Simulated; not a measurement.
CH$_{13}$FO$_{3}$Si$_{4}$···HF

The calculation's input:

```
crystal:
  periodic: [false, false, false]
  atoms:
    - {symbol: Si, position_ang: [-0.340245, -0.429425, 0.164802]}
    - {symbol: O, position_ang: [1.335778, -0.532052, 0.798912]}
    - {symbol: Si, position_ang: [2.027243, 0.986172, 1.318465]}
    - {symbol: O, position_ang: [-0.649332, -0.102643, -1.413226]}
    - {symbol: Si, position_ang: [-0.947994, -0.975813, -2.775192]}
    - {symbol: O, position_ang: [0.035407, 1.253892, 0.533339]}
    - {symbol: Si, position_ang: [-0.507520, 2.624827, -0.217072]}
    - {symbol: C, position_ang: [-1.733029, -0.638851, 1.364998]}
    - {symbol: H, position_ang: [1.095699, -2.946067, 0.255673]}
    - {symbol: F, position_ang: [-0.151384, -2.124817, -0.142908]}
    - {symbol: H, position_ang: [1.822689, -1.384321, 0.864539]}
    - {symbol: F, position_ang: [1.968335, -3.038554, 0.632727]}
    - {symbol: H, position_ang: [3.324921, 0.369014, 1.742440]}
    - {symbol: H, position_ang: [1.460215, 1.554173, 2.556977]}
    - {symbol: H, position_ang: [2.417367, 1.939798, 0.257247]}
    - {symbol: H, position_ang: [-1.285669, -0.003581, -3.843129]}
    - {symbol: H, position_ang: [-2.089672, -1.903248, -2.571191]}
    - {symbol: H, position_ang: [0.254519, -1.749664, -3.174770]}
    - {symbol: H, position_ang: [-1.981902, 2.553739, -0.365211]}
    - {symbol: H, position_ang: [-0.144140, 3.761164, 0.667160]}
    - {symbol: H, position_ang: [0.131070, 2.814371, -1.541493]}
    - {symbol: H, position_ang: [-2.388931, 0.233304, 1.351042]}
    - {symbol: H, position_ang: [-2.317743, -1.534461, 1.154883]}
    - {symbol: H, position_ang: [-1.335785, -0.726755, 2.380887]}
basis:
  gaussian: {orbitals: def2-TZVPP}
hamiltonian: {xc: pbe0, dispersion: d4}
output: {orbitals: {seedname: orbitals}}
```

Run with:

```sh
dft run in.yaml --threads 11 --pin off --events-out ev --progress --plain --max-ram 174080MiB --backend cuda --devices 0, --max-vram 75GiB
```

The product side of a reaction path; geometry: PBE0-D4/def2-TZVP.

All numbers below come from an electronic-structure code, RKS PBE0-D4/def2-TZVPP.

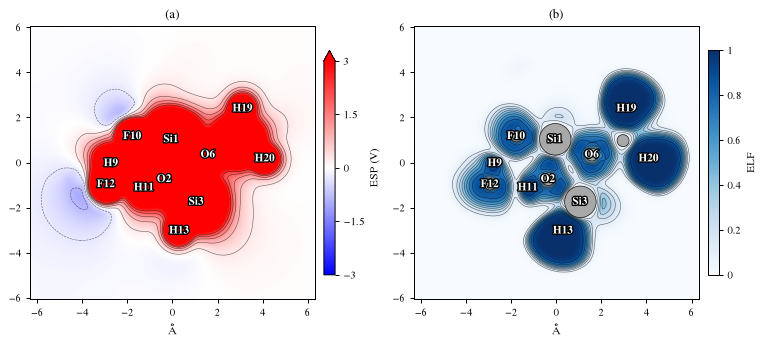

Figure 1. (a) electrostatic potential; (b) ELF on the plane of atoms O2, Si1 and O6. Grey discs cover the atomic cores in the ELF map.

> Describe what can be read from this map.

Atoms in the plane: Si, O, H and F. F10···H9 (1.55 Å): the ELF dips to about 0.20 between them: by its geometry a hydrogen bond between the two molecules, with no shared pair. Si–F (1.73 Å): the ELF peaks at about 0.85 in the valence shell of F, 0.7 Å from its nucleus, and is about 0.45 at the midpoint. F–H (0.96 Å): the ELF climbs to about 0.95 towards the hydrogen, as it does in any bond to H: a covalent bond by its length. Si–O (1.75 Å): the ELF peaks at about 0.90 between the atoms (a polar covalent bond). Si–O (1.79 Å): the ELF peaks at about 0.90 between the atoms (a shared but strongly polarised pair). The ELF also peaks beside F12 and F10, away from the bonds: lone-pair regions. Outside the dense part of the complex the potential is most negative (−1.0 V) near F12.

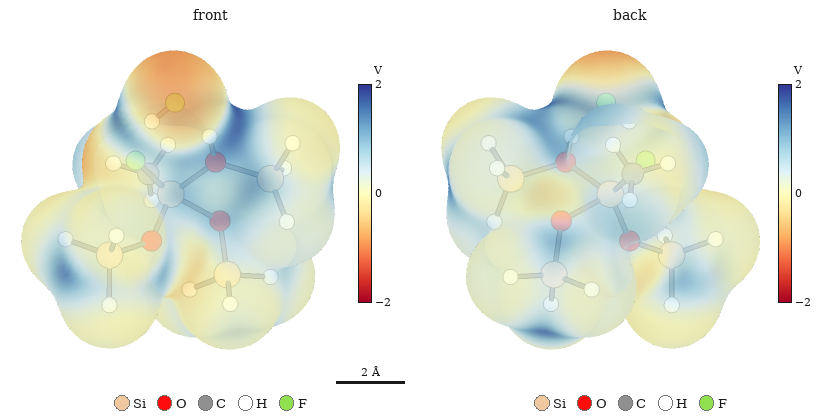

Figure 2. The molecular electrostatic potential painted on the density surface at 0.002 e/bohr³, seen from the front and from behind; the colour scale runs from red (negative) to blue (positive).

> Which sites attract a positive test charge, and which a negative one?

A positive charge is drawn to the negative regions and a negative charge to the positive ones. The most negative region (about −0.9 V) lies over F12, the most positive (about +1.6 V) over Si7 and H11.

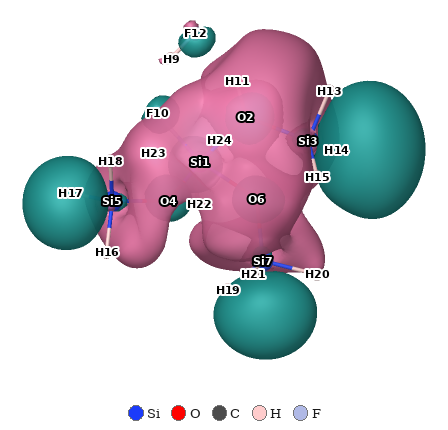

Figure 3. The LUMO at ±0.05 Å⁻³ᐟ² (teal and pink are the two phases), seen across its widest extent.

> Describe this orbital and give its energy.

By Hirshfeld shares it lies mainly on Si3 (about 30 %), Si7 (about 10 %), Si5 (about 10 %) and Si1 (about 5 %). Its energy is −0.25 eV.

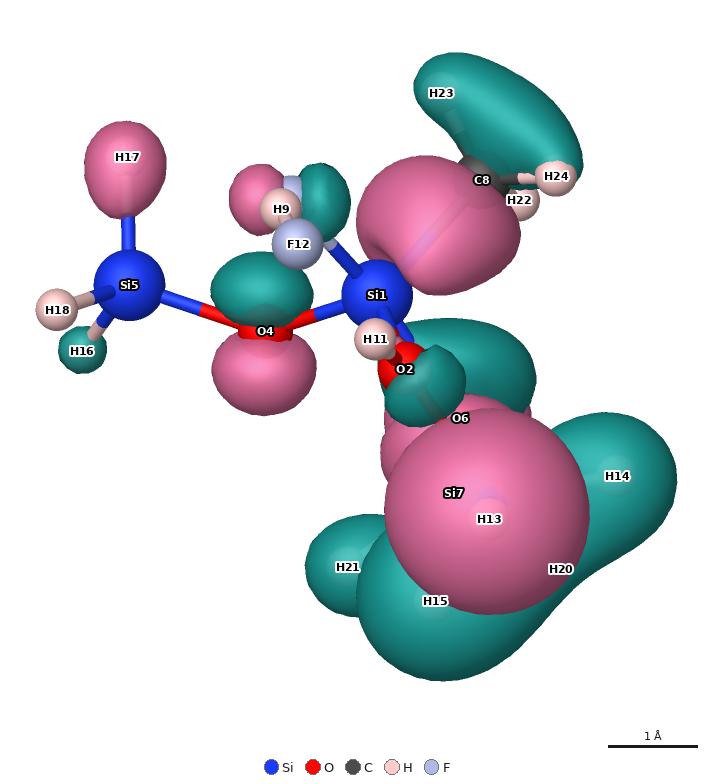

Figure 4. The HOMO at ±0.08 Å⁻³ᐟ² (teal and pink are the two phases), seen at an oblique angle.

> What is the character of this orbital?

By Hirshfeld shares it lies mainly on O6 (about 20 %), Si3 (about 15 %), H13 (about 15 %), C8 (about 10 %) and H15 (about 10 %). Its energy is −8.65 eV.

The PBE0-D4/def2-TZVPP run behind this (24 atoms in its input) took 6 s (wall time) on one NVIDIA H100 GPU, with 11 threads of AMD EPYC 7R13. The host was shared, so the time is rough. The program was a development build.
